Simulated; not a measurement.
# What SrZrO3 (model cell, started as cubic perovskite with Zr in the octahedra) distorts into, part 2 of 3

Aim: this structure of SrZrO3 (model cell, started as cubic perovskite with Zr in the octahedra) is to be tested for unstable modes, and one is followed downhill.

DFT LDA, scalar-relativistic, plane waves, PAW; PAW set soft_1.

So far, highest frequency on the path or at a solved wavevector (cm⁻¹): step 2 (phonons on a q mesh) 876. Also lowest frequency on the path (cm⁻¹): step 2 -195.

The structure was built from a prototype and need not be the compound's stable phase.

### 4. The mode frozen in, largest atomic shift 0.45 Å

The atoms are moved along the unstable eigenvector, the largest shift by 0.45 Å, with the cell fixed.

input.yaml reads:

```yaml
crystal:
  lattice:
    - [0.0, -4.0956561794, -4.0956561794]
    - [0.0, -4.0956561794, 4.0956561794]
    - [-8.1913123588, -4.0956561794, 0.0]
  atoms:
    - { symbol: Sr, position: [0.75, 0.75, 0.5] }
    - { symbol: Sr, position: [0.25, 0.25, 0.5] }
    - { symbol: Sr, position: [0.5, 0.5, 0.0] }
    - { symbol: Sr, position: [0.0, 0.0, 0.0] }
    - { symbol: Zr, position: [0.375, 0.875, 0.25] }
    - { symbol: Zr, position: [0.875, 0.375, 0.25] }
    - { symbol: Zr, position: [0.125, 0.625, 0.75] }
    - { symbol: Zr, position: [0.625, 0.125, 0.75] }
    - { symbol: O, position: [0.570063748, 0.570063748, 0.25] }
    - { symbol: O, position: [0.179936252, 0.179936252, 0.25] }
    - { symbol: O, position: [0.429936252, 0.429936252, 0.75] }
    - { symbol: O, position: [0.820063748, 0.820063748, 0.75] }
    - { symbol: O, position: [0.679936252, 0.070063748, 0.25] }
    - { symbol: O, position: [0.070063748, 0.679936252, 0.25] }
    - { symbol: O, position: [0.320063748, 0.929936252, 0.75] }
    - { symbol: O, position: [0.929936252, 0.320063748, 0.75] }
    - { symbol: O, position: [0.25, 0.75, 0.5] }
    - { symbol: O, position: [0.75, 0.25, 0.5] }
    - { symbol: O, position: [0.0, 0.5, 0.0] }
    - { symbol: O, position: [0.5, 0.0, 0.0] }
kpoints:
  mp_grid: { grid: [4, 4, 4] }
hamiltonian:
  xc: lda
  pseudopotentials: { kind: paw, paw: { folder: soft_1 }, xc_functional: pbe }
scf:
  occupations: { method: gaussian, width: 0.02 }
output:
  forces: true
  stress: true
  eigenvalues: true
```

Launch:

```
$ dft run input.yaml --threads 4 --pin off --max-ram 16384MiB --backend cpu --events-out ev --progress --plain --runs-dir out
```

Numbers of over 12 decimals in the logs are rounded to 6 here.

Log:

```text
[...]
Crystal: 20 atoms, lattice volume = 274.809 Å³
Basis set: ecut = 420 eV, 5395 PW (Γ)
Bands: 100, of which v1, the nominal top of the filled ones, is band 80 counted from 1 (79 counted from 0)
Symmetry: 16 space group operations
[...]
k-points: 13 of 64
[...]
k-point 0: bands = [... 76 lower, 8.6729, 8.6986, 8.7137, 8.7137, 12.3066, 12.3066, 12.6559, 12.9943, ... 9 higher]
  k-point 1: bands = [... 76 lower, 8.6754, 8.6754, 8.7230, 8.7230, 12.6486, 12.6486, 12.6982, 12.9364, ... 9 higher]
  k-point 2: bands = [... 76 lower, 8.6716, 8.6716, 8.8641, 8.8641, 12.7992, 12.8200, 13.3081, 13.3081, ... 9 higher]
  k-point 12: bands = [... 76 lower, 8.4463, 8.4463, 8.7003, 8.7003, 13.0369, 13.0369, 14.3478, 14.3478, ... 9 higher]
[key lines of the parts left out:]
SCF converged after 10 iterations
Free energy (F): -36788.260800 eV
Fermi energy:    10.585365 eV
P = ⅓ Tr σ = -3.6242 GPa (-36.242 kbar)
```

Run time: 4 s. Hardware: 4 threads of Intel Xeon 6975P-C (Granite Rapids), shared host; peak memory 1 GiB; 15 s of CPU time.

Numbers from this step:

* pressure: -3.624 GPa
* gap on the k-mesh: 3.442 eV
* energy from the undistorted cell: -41.54 meV/atom

The energy, extrapolated to zero smearing, is -41.54 meV/atom against the undistorted cell.

The run ends at a pressure of -3.62 GPa, with forces up to 0.049 eV/Å.

### 5. Energy along the mode, all amplitudes (two of the runs are shown above)

An imaginary frequency means negative curvature, so the energy should fall and then rise again as anharmonic terms take over.

Numbers from this step:

```yaml
depth_at_the_lowest_point_sampled: 41.54 meV/atom
largest_atomic_shift_at_that_point: 0.45 Å
```

Energy from the parent against largest atomic shift:

```
largest atomic shift (Å)  energy from the parent (meV/atom)
                   0.000                                  0
                   0.040                             -0.668
                   0.080                              -2.63
                   0.140                              -7.76
                   0.220                              -17.6
                   0.320                              -31.2
                   0.450                              -41.5
                   0.600                              -23.4
```

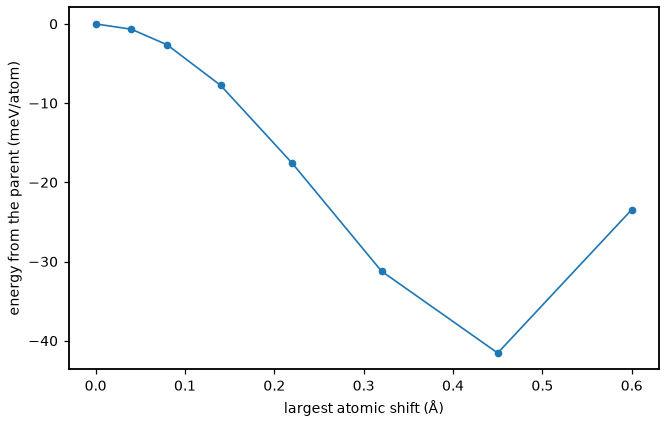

Energy from the parent against largest atomic shift.

Displacement at unit largest shift by atom:

| atom | x (Å) | y (Å) | z (Å) | size |
| --- | --- | --- | --- | --- |
| Sr1 | 0.00 | 0.00 | 0.00 | 0.00 |
| Sr2 | 0.00 | 0.00 | 0.00 | 0.00 |
| Sr3 | 0.00 | 0.00 | 0.00 | 0.00 |
| Sr4 | 0.00 | 0.00 | 0.00 | 0.00 |
| Zr5 | 0.00 | 0.00 | 0.00 | 0.00 |
| Zr6 | 0.00 | 0.00 | 0.00 | 0.00 |
| Zr7 | 0.00 | 0.00 | 0.00 | 0.00 |
| Zr8 | 0.00 | 0.00 | 0.00 | 0.00 |
| O9 | 0.00 | 1.00 | 0.00 | 1.00 |
| O10 | 0.00 | -1.00 | 0.00 | 1.00 |
| O11 | 0.00 | -1.00 | 0.00 | 1.00 |
| O12 | 0.00 | 1.00 | 0.00 | 1.00 |
| O13 | 0.00 | 0.00 | -1.00 | 1.00 |
| O14 | 0.00 | 0.00 | 1.00 | 1.00 |
| O15 | 0.00 | 0.00 | 1.00 | 1.00 |
| O16 | 0.00 | 0.00 | -1.00 | 1.00 |
| O17 | 0.00 | 0.00 | 0.00 | 0.00 |
| O18 | 0.00 | 0.00 | 0.00 | 0.00 |
| O19 | 0.00 | 0.00 | 0.00 | 0.00 |
| O20 | 0.00 | 0.00 | 0.00 | 0.00 |

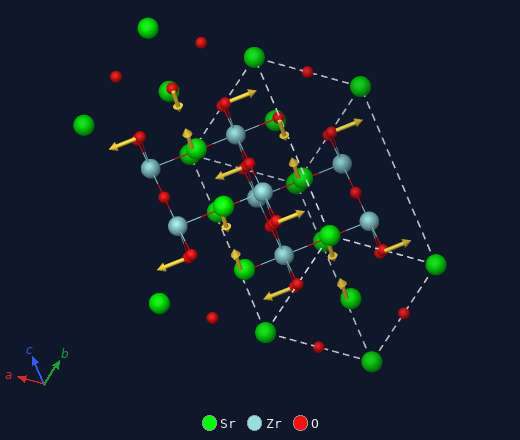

Displacement at unit largest shift as arrows, the longest 1 Å. 2×1×1 cells are drawn. Some periodic images of atoms are drawn too.

The lowest of the steps tried is at 0.45 Å, 41.5 meV/atom below the parent; the bottom of the well need not coincide with a step.

### 6. Relaxation from the frozen mode

Starting from the lowest point found, all atoms and the cell are let go, so that strain and other modes of the same symmetry can join in.

input.yaml: that of step 4 with these lines changed.

```diff
@@ -32,3 +32,3 @@
 scf:
-  occupations: { method: gaussian, width: 0.02 }
+  occupations: { method: fixed }
 output:
@@ -37 +37,6 @@
   eigenvalues: true
+relax:
+  adjacent_minimum: "off"
+  f_tol: 0.002
+  max_steps: 120
+  cell: { stress_tol: 0.03 }
```

Log:

```text
[...]
Crystal: 20 atoms, lattice volume = 274.809 Å³
Basis set: ecut = 420 eV, 5395 PW (Γ)
Bands: 100, of which v1, the nominal top of the filled ones, is band 80 counted from 1 (79 counted from 0)
Symmetry: 16 space group operations
[...]
k-points: 13 of 64
[...]
SCF iter   1: F=—  HF=-36789.796082 eV  |F-HF|=—  |Δ(HF+E_count)|=         —  Δρ=5.68e-2  dr2=6.51e0  ethr=3.10e-3  ⟨swp⟩=5.7  Hψ=5379  notcnv=0  defer=218
[...]
SCF iter  10: F=-36788.260800 eV  HF=-36788.260800 eV  |F-HF|=9.26e-9  |Δ(HF+E_count)|=   1.16e-7  Δρ=2.66e-6  dr2=1.92e-8  ethr=6.25e-11  ⟨swp⟩=18.4  Hψ=10417  notcnv=0
SCF 1 converged in 10 iterations: F = -36788.260800 eV  dr2 = 1.92e-8
[...]
relax step   1: F+E_penalty+E_count = -36788.26080040 eV  Δ(F+E_penalty+E_count) = +0.000e0 eV  max|allowed force component| = 4.941e-2 eV/Å  Δτ_max = 0.0000 Å  P = -3.624 GPa  Ω = 274.809 Å³  (10 SCF iters, dr2 threshold 1.00e-7 eV, accepted)
Crystal: 20 atoms, lattice volume = 264.080 Å³
Basis set: ecut = 420 eV, 5187 PW (Γ)
[...]
iter 1 solved again at ethr=3.58e-5 eV; its pass at ethr=3.10e-3 eV (dr2=5.72e-2 eV) is discarded
[...]
SCF iter   6: F=-36788.452570 eV  HF=-36788.452570 eV  |F-HF|=3.59e-8  |Δ(HF+E_count)|=   1.70e-5  Δρ=2.89e-5  dr2=1.08e-6  ethr=1.25e-9  ⟨swp⟩=15.8  Hψ=9930  notcnv=0
SCF 2 converged in 6 iterations: F = -36788.452570 eV  dr2 = 1.08e-6
relax step   2: F+E_penalty+E_count = -36788.45256967 eV  Δ(F+E_penalty+E_count) = -1.918e-1 eV  max|allowed force component| = 4.845e-2 eV/Å  Δτ_max = 0.0553 Å  P = +2.318 GPa  Ω = 264.080 Å³  energy of the carried Pulay correction = +2.925e-2 eV  (6 SCF iters, dr2 threshold 2.00e-6 eV, accepted)
Crystal: 20 atoms, lattice volume = 267.028 Å³
Basis set: ecut = 420 eV, 5227 PW (Γ)
[...]
SCF iter   6: F=-36788.470312 eV  HF=-36788.470312 eV  |F-HF|=2.67e-8  |Δ(HF+E_count)|=   6.67e-7  Δρ=6.88e-6  dr2=9.78e-8  ethr=1.25e-9  ⟨swp⟩=5.6  Hψ=4608  notcnv=0
SCF 3 converged in 6 iterations: F = -36788.470312 eV  dr2 = 9.78e-8
relax step   3: F+E_penalty+E_count = -36788.47031241 eV  Δ(F+E_penalty+E_count) = -1.774e-2 eV  max|allowed force component| = 6.464e-3 eV/Å  Δτ_max = 0.0024 Å  P = +0.125 GPa  Ω = 267.028 Å³  energy of the carried Pulay correction = +2.110e-2 eV  (6 SCF iters, dr2 threshold 2.00e-6 eV, accepted)
[...]
relax step   4: F+E_penalty+E_count = -36788.47067190 eV  Δ(F+E_penalty+E_count) = -3.595e-4 eV  max|allowed force component| = 3.832e-3 eV/Å  Δτ_max = 0.0027 Å  P = -0.003 GPa  Ω = 267.110 Å³  energy of the carried Pulay correction = +2.087e-2 eV  (4 SCF iters, dr2 threshold 5.41e-7 eV, accepted)
[...]
relax step   5: F+E_penalty+E_count = -36788.47064524 eV  Δ(F+E_penalty+E_count) = +2.666e-5 eV  max|allowed force component| = 7.940e-4 eV/Å  Δτ_max = 0.0010 Å  P = +0.002 GPa  Ω = 267.125 Å³  energy of the carried Pulay correction = +2.083e-2 eV  (7 SCF iters, dr2 threshold 9.18e-10 eV, accepted)
[...]
relax step   6: F+E_penalty+E_count = -36788.45478840 eV  Δ(F+E_penalty+E_count) = +1.586e-2 eV  max|allowed force component| = 6.273e-4 eV/Å  Δτ_max = 0.0000 Å  P = -0.107 GPa  Ω = 267.125 Å³  stress off target by 1.55e-1 GPa  SCF on the basis re-selected at this cell (its energy is not comparable with the rows above)  (7 SCF iters)
[...]
relax step   7: F+E_penalty+E_count = -36788.45548341 eV  Δ(F+E_penalty+E_count) = -6.950e-4 eV  max|allowed force component| = 1.067e-3 eV/Å  Δτ_max = 0.0014 Å  P = +0.004 GPa  Ω = 266.917 Å³  energy of the carried Pulay correction = +5.647e-4 eV  (5 SCF iters, dr2 threshold 6.01e-8 eV, accepted)
[...]
SCF iter   1: F=—  HF=-36788.454922 eV  |F-HF|=—  |Δ(HF+E_count)|=         —  Δρ=8.16e-6  dr2=6.47e-8  ethr=1.29e-7  ⟨swp⟩=4.0  Hψ=9117  notcnv=0  defer=234
eigensolver tolerance schedule: the retry pair's looser diagonalisation over-reported the residual by 3192.33 of it (diagonalisation noise at 0.15 of the residual, at the tolerance the schedule requests for it); recorded, not acted on — ethr = c·dr2/N_el stays at c = 1.0e-1
[...]
SCF iter   2: F=—  HF=-36788.455010 eV  |F-HF|=—  |Δ(HF+E_count)|=   8.73e-5  Δρ=2.99e-6  dr2=7.86e-9  ethr=4.04e-11  ⟨swp⟩=3.5  Hψ=3114  notcnv=0  defer=234
[...]
SCF iter   5: F=-36788.455010 eV  HF=-36788.455010 eV  |F-HF|=7.28e-12  |Δ(HF+E_count)|=  5.09e-11  Δρ=9.70e-8  dr2=1.83e-11  ethr=1.00e-12  ⟨swp⟩=19.1  Hψ=9984  notcnv=0
SCF 8 converged in 5 iterations: F = -36788.455010 eV  dr2 = 1.83e-11
relax step   8: F+E_penalty+E_count = -36788.45500974 eV  Δ(F+E_penalty+E_count) = +4.737e-4 eV  max|allowed force component| = 1.071e-3 eV/Å  Δτ_max = 0.0000 Å  P = +0.001 GPa  Ω = 266.917 Å³  stress off target by 2.78e-3 GPa  SCF on the basis re-selected at this cell (its energy is not comparable with the rows above)  (5 SCF iters)
[...]
SCF converged after 5 iterations
Free energy (F): -36788.455010 eV
[...]
Internal energy: -36788.455010 eV  (E = F + TS)
E sigma→0 (E₀):  -36788.455010 eV
Fermi energy:    9.175844 eV
[...]
--- Forces (eV/Å), atoms counted from 1 ---
  atom   1  Sr    -0.00000000     0.00000000     0.00000000
  atom   2  Sr     0.00000000    -0.00000000    -0.00000000
  atom   3  Sr     0.00000000    -0.00000000    -0.00000000
  atom   4  Sr     0.00000000    -0.00000000     0.00000000
  atom   5  Zr    -0.00107073     0.00000000    -0.00000000
  atom   6  Zr    -0.00107073    -0.00000000     0.00000000
  atom   7  Zr     0.00107073     0.00000000    -0.00000000
  atom   8  Zr     0.00107073    -0.00000000     0.00000000
  atom   9  O      0.00017644     0.00026992     0.00000000
  atom  10  O      0.00017644    -0.00026992    -0.00000000
  atom  11  O     -0.00017644    -0.00026992    -0.00000000
  atom  12  O     -0.00017644     0.00026992     0.00000000
  atom  13  O      0.00017644    -0.00000000    -0.00026992
  atom  14  O      0.00017644     0.00000000     0.00026992
  atom  15  O     -0.00017644     0.00000000     0.00026992
  atom  16  O     -0.00017644    -0.00000000    -0.00026992
  atom  17  O     -0.00000000    -0.00000000     0.00000000
  atom  18  O      0.00000000     0.00000000    -0.00000000
  atom  19  O      0.00000000    -0.00000000    -0.00000000
  atom  20  O      0.00000000     0.00000000    -0.00000000
  max |Σ_I F_I| component: 3.25e-18 eV/Å
--- Stress (GPa, compression-positive) ---
        0.002784       0.000000      -0.000000
        0.000000       0.000332      -0.000000
       -0.000000      -0.000000       0.000332
  P = ⅓ Tr σ = 0.0011 GPa (0.011 kbar)
--- Band table (eV; the first three rows and the last of 13) ---
  k-point 0: bands = [... 76 lower, 9.0709, 9.0709, 9.1465, 9.1465, 12.6747, 12.6747, 13.2640, 13.5567, ... 16 higher]
  k-point 1: bands = [... 76 lower, 9.0780, 9.0780, 9.1359, 9.1359, 12.9950, 12.9950, 13.3009, 13.5072, ... 16 higher]
  k-point 2: bands = [... 76 lower, 9.1247, 9.1247, 9.1758, 9.1758, 13.3883, 13.4074, 13.5940, 13.5940, ... 16 higher]
  k-point 12: bands = [... 76 lower, 8.8857, 8.8857, 8.9861, 8.9861, 13.4378, 13.4378, 14.8700, 14.8700, ... 16 higher]
--- Relaxed structure (6 steps of the walk, 6 accepted, 2 SCFs on fresh bases) ---
  F+E_penalty+E_count = -36788.45500974 eV   max|allowed force component| = 1.071e-3 eV/Å   (the final SCF, on the basis selected at the relaxed cell)
  cell:  # Å, volume = 266.9169 Å³
    - [0, -4.016172, -4.016172]
    - [0, -4.016172, 4.016172]
    - [-8.274113, -4.016172, 0]
  atoms:
    - { symbol: Sr, position: [0.750000, 0.750000, 0.5] }
    - { symbol: Sr, position: [0.250000, 0.250000, 0.5] }
    - { symbol: Sr, position: [0.500000, 0.500000, 0] }
    - { symbol: Sr, position: [1.2640380800657717e-19, 0, 0] }
    - { symbol: Zr, position: [0.374803, 0.874803, 0.250394] }
    - { symbol: Zr, position: [0.874803, 0.374803, 0.250394] }
    - { symbol: Zr, position: [0.125197, 0.625197, 0.749606] }
    - { symbol: Zr, position: [0.625197, 0.125197, 0.749606] }
    - { symbol: O, position: [0.562396, 0.562396, 0.250569] }
    - { symbol: O, position: [0.187035, 0.187035, 0.250569] }
    - { symbol: O, position: [0.437604, 0.437604, 0.749431] }
    - { symbol: O, position: [0.812965, 0.812965, 0.749431] }
    - { symbol: O, position: [0.687035, 0.062396, 0.250569] }
    - { symbol: O, position: [0.062396, 0.687035, 0.250569] }
    - { symbol: O, position: [0.312965, 0.937604, 0.749431] }
    - { symbol: O, position: [0.937604, 0.312965, 0.749431] }
    - { symbol: O, position: [0.250000, 0.750000, 0.5] }
    - { symbol: O, position: [0.750000, 0.250000, 0.5] }
    - { symbol: O, position: [0.0, 0.500000, 0] }
    - { symbol: O, position: [0.500000, 0.0, 0] }
```

Elapsed: 30 s, on 4 threads; peak memory 1.1 GiB.

Step by step:

```csv
step,energy less that of the first step (eV),largest force component (eV/Å),pressure (GPa),volume (Å³)
1,0.0000,0.0494,-3.62,274.81
2,-0.1918,0.0484,2.32,264.08
3,-0.2095,0.0065,0.13,267.03
4,-0.2099,0.0038,0.00,267.11
5,-0.2098,0.0008,0.00,267.12
6*,-0.1940,0.0006,-0.11,267.12
7,-0.1947,0.0011,0.00,266.92
8*,-0.1942,0.0011,0.00,266.92
```

Relaxation steps marked * repeat the geometry before them on a plane-wave basis chosen anew for their cell, so energy and pressure can jump there.

The run keeps the 16 symmetry operations that it works with, so distortions that break them were not tested.

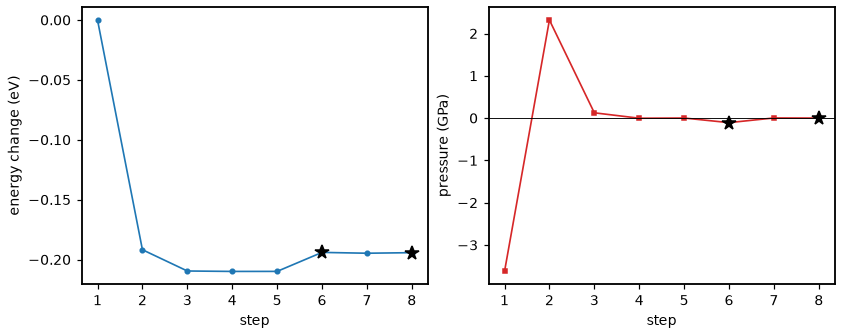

Energy and pressure along the relaxation. Stars mark steps on a basis chosen anew.

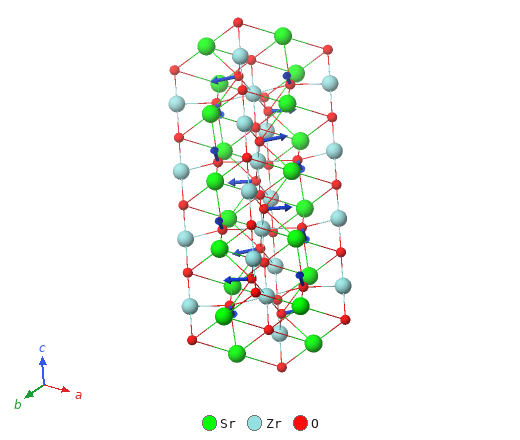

Displacements in the relaxation, exaggerated, measured against the changing cell; the longest in the cell stands for 0.06 Å. Some periodic images of atoms are drawn too.

| conventional cell, symmetrised | before | after | change |
| --- | --- | --- | --- |
| a (Å) | 5.792 | 5.680 | -1.9 % |
| b (Å) | 5.792 | 5.680 | -1.9 % |
| c (Å) | 16.383 | 16.548 | +1.0 % |
| volume (Å³/atom) | 13.74 | 13.35 | -2.9 % |

The atoms that moved most (Å, as changes of fractional coordinates times the final cell):

```
atom      dx      dy      dz  length
  O9  -0.005   0.059   0.000   0.059
 O15   0.005   0.000   0.059   0.059
 O10  -0.005  -0.059   0.000   0.059
 O16   0.005   0.000  -0.059   0.059
 O11   0.005  -0.059   0.000   0.059
 O14  -0.005   0.000   0.059   0.059
 O13  -0.005   0.000  -0.059   0.059
 O12   0.005   0.059   0.000   0.059
```

This step gave:

- pressure: 0.001149 GPa
- gap on the k-mesh: 3.499 eV
- volume per atom: 13.35 Å³

The distorted start has space group I4/mcm; the relaxation ends in I4/mcm.

### 7. The new phase in its own primitive cell

The relaxed structure is symmetrised, reduced to its primitive cell and relaxed tightly, as its phonons need.

input.yaml reads:

```yaml
crystal:
  lattice:
    - [-2.8398623425, 2.8398623425, 8.274113494]
    - [2.8398623425, -2.8398623425, 8.274113494]
    - [2.8398623425, 2.8398623425, -8.274113494]
  atoms:
    - { symbol: Sr, position: [0.75, 0.25, 0.5] }
    - { symbol: Sr, position: [0.25, 0.75, 0.5] }
    - { symbol: Sr, position: [0.0, 0.5, 0.5] }
    - { symbol: Sr, position: [0.5, 0.0, 0.5] }
    - { symbol: Zr, position: [0.6251972269, 0.6251972269, 0.0] }
    - { symbol: Zr, position: [0.1251972269, 0.1251972269, 0.0] }
    - { symbol: Zr, position: [0.8748027731, 0.8748027731, 0.0] }
    - { symbol: Zr, position: [0.3748027731, 0.3748027731, 0.0] }
    - { symbol: O, position: [0.312965081, 0.812965081, 0.875360761] }
    - { symbol: O, position: [0.9376043201, 0.4376043201, 0.124639239] }
    - { symbol: O, position: [0.687034919, 0.187034919, 0.124639239] }
    - { symbol: O, position: [0.0623956799, 0.5623956799, 0.875360761] }
    - { symbol: O, position: [0.812965081, 0.9376043201, 0.5] }
    - { symbol: O, position: [0.4376043201, 0.312965081, 0.5] }
    - { symbol: O, position: [0.187034919, 0.0623956799, 0.5] }
    - { symbol: O, position: [0.5623956799, 0.687034919, 0.5] }
    - { symbol: O, position: [0.75, 0.75, 0.0] }
    - { symbol: O, position: [0.25, 0.25, 0.0] }
    - { symbol: O, position: [0.0, 0.0, 0.0] }
    - { symbol: O, position: [0.5, 0.5, 0.0] }
kpoints:
  mp_grid: { grid: [6, 6, 6] }
hamiltonian:
  xc: lda
  pseudopotentials: { kind: paw, paw: { folder: soft_1 }, xc_functional: pbe }
scf:
  occupations: { method: fixed }
output:
  forces: true
  stress: true
  eigenvalues: true
relax:
  adjacent_minimum: "off"
  f_tol: 0.001
  max_steps: 60
  cell: { stress_tol: 0.01 }
```

Log:

```text
[...]
- { symbol: O, position: [0.062394, 0.562394, 0.875355] }
    - { symbol: O, position: [0.812961, 0.937606, 0.5] }
    - { symbol: O, position: [0.437606, 0.312961, 0.5] }
    - { symbol: O, position: [0.187039, 0.062394, 0.5] }
    - { symbol: O, position: [0.562394, 0.687039, 0.5] }
    - { symbol: O, position: [0.750000, 0.750000, 0] }
    - { symbol: O, position: [0.250000, 0.250000, 0] }
    - { symbol: O, position: [0, 0, 0] }
    - { symbol: O, position: [0.500000, 0.500000, 0] }
[key lines of the parts left out:]
SCF converged after 6 iterations
Free energy (F): -36788.455364 eV
Fermi energy:    9.175748 eV
P = ⅓ Tr σ = 0.0002 GPa (0.002 kbar)
```

Run time: 24 s. Hardware: 4 threads; peak memory 1.3 GiB; 93 s of CPU time.

Little changed from the start: no atom moved by 0.005 Å and no cell edge by 0.1 %.

This step gave:

```
pressure           : 2.18e-4 GPa
direct gap on mesh : 3.528 eV
```

The largest force component left is 0.17 meV/Å and the pressure is 0.000 GPa, within the tolerances set. The cell now holds 13.35 Å³/atom.

(Continued in part 3 of 3.)

[Logs are printed without paths, hosts, clocks, repeated set-up lines and the standing remarks that a program may print on its own settings, such as how far it seeks lower states.]

[Hosts, paths, dates, database ids (printed as entryN), source tags and the programs' standing remarks are cut or masked in the printed files.]
